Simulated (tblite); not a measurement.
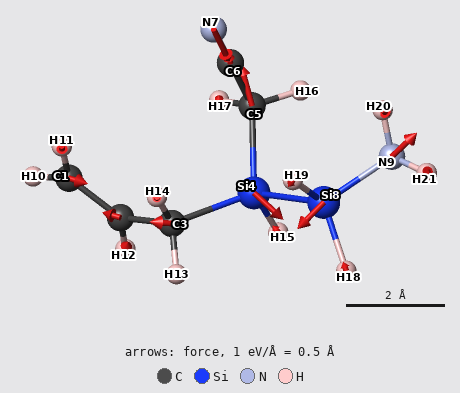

Starting geometry of C5H12N2Si2 with the computed forces as red arrows. Style: ball-and-stick. Shown at a tilt.

Level of theory: GFN2-xTB geometry optimisation, gas phase (tblite). 

**Is this structure relaxed? If not, where do the atoms go?**

It isn't relaxed: the largest force vector, on an N atom, is 2.18 eV/Å. The final displacements have little in common with the starting forces (cosine between the two patterns 0.06). An H atom moves most after the best rigid fit: 1.27 Å. Largest moves by element: H 1.27 Å, N 0.65 Å, C 0.37 Å, Si 0.30 Å. Near-neighbour distances that change, for instance: C–Si 1.868 → 1.939 Å, C–C 1.473 → 1.422 Å, C–Si 1.872 → 1.921 Å, H–Si 1.490 → 1.466 Å. Bond angles that change, for instance: N–Si–H 105.3° → 115.6°, Si–N–H 109.6° → 119.2°, Si–N–H 109.5° → 119.1°. Among other motions, groups turn about Si–Si by about 45°, N–Si by about 20°. After 208 geometry steps the energy has fallen by 43.2 kJ/mol. The run took 3.5 s on 1 thread of Arm Neoverse N1 (shared host).
